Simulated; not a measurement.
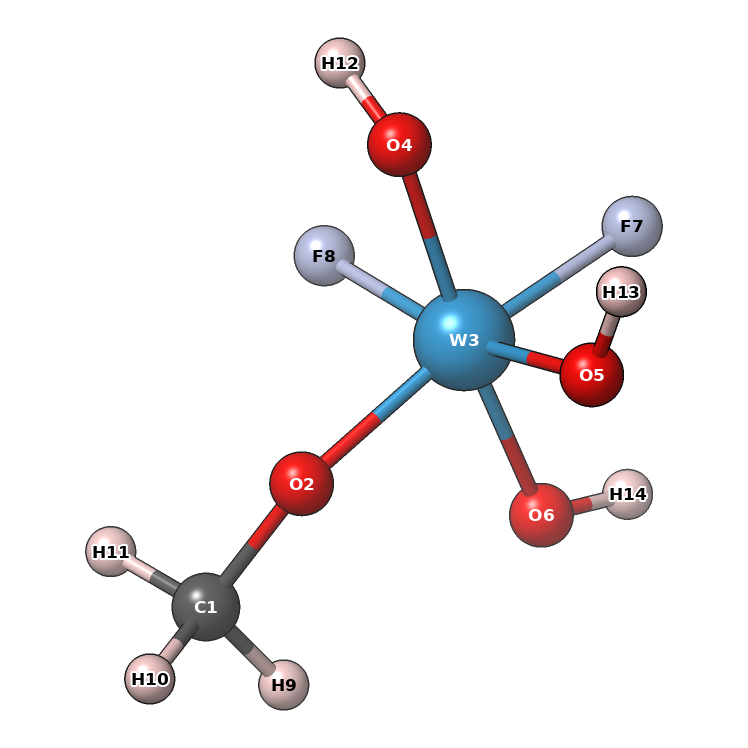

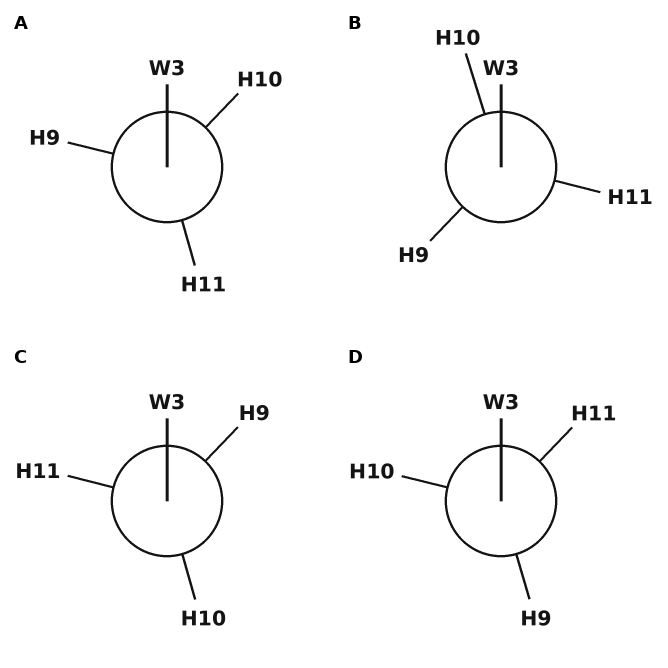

Distant atoms are faded towards the background colour. Bonds that would overlap in a projection are set slightly apart. The species is neutral and a spin singlet. The geometry was computed by an optimisation with PBE0-D4/def2-TZVP. No frequency run is at hand to confirm it as a minimum.

Question: Which Newman projection shows the view along O2–C1, with O2 in front?

Answer: C. The torsion angle W3–O2–C1–H9 is 44°, synclinal (gauche).

The PBE0-D4/def2-TZVP relaxation behind this (14 atoms in its input) took 26 s of wall time on one NVIDIA H100 GPU, with 2 threads (processor not recorded). The GPU was shared with other jobs. The program was a development build.
